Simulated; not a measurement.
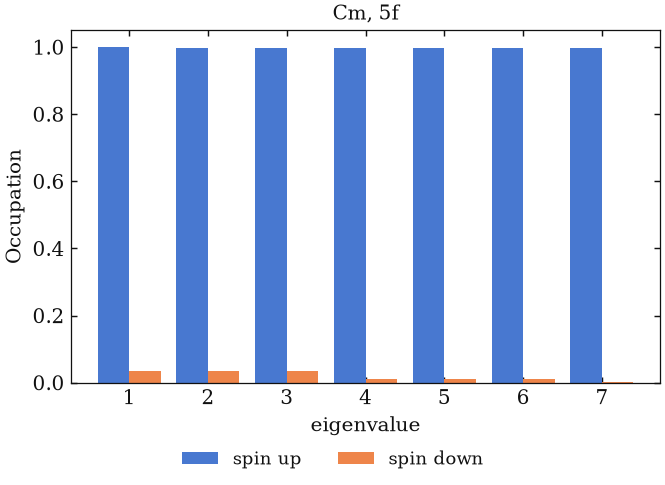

Describe the figure.

Eigenvalues of the local occupation matrix of the f shell (Löwdin-orthogonalised atomic projectors). System: CmBi, space group Fm-3m, 2 atoms in the cell, rocksalt type. Method: DFT r2SCAN, scalar-relativistic, plane waves, PAW, spin-polarised, 10×10×10 k mesh, 500 eV cutoff.

Counting eigenvalues over 0.6 as filled, Cm has 7 filled f states (f⁷), 7 up and 0 down; the eigenvalues sum to 7.1. The small eigenvalues come from mixing with neighbours' orbitals.

The run may have settled in a state above the lowest, so this need not be the ground state. Spin-orbit coupling is left out, which matters for Cm and Bi.

Timing: a run of the r2SCAN single point behind this (2 atoms in its input) took 18 s of wall time on 2 threads (processor not recorded). The program was a development build.
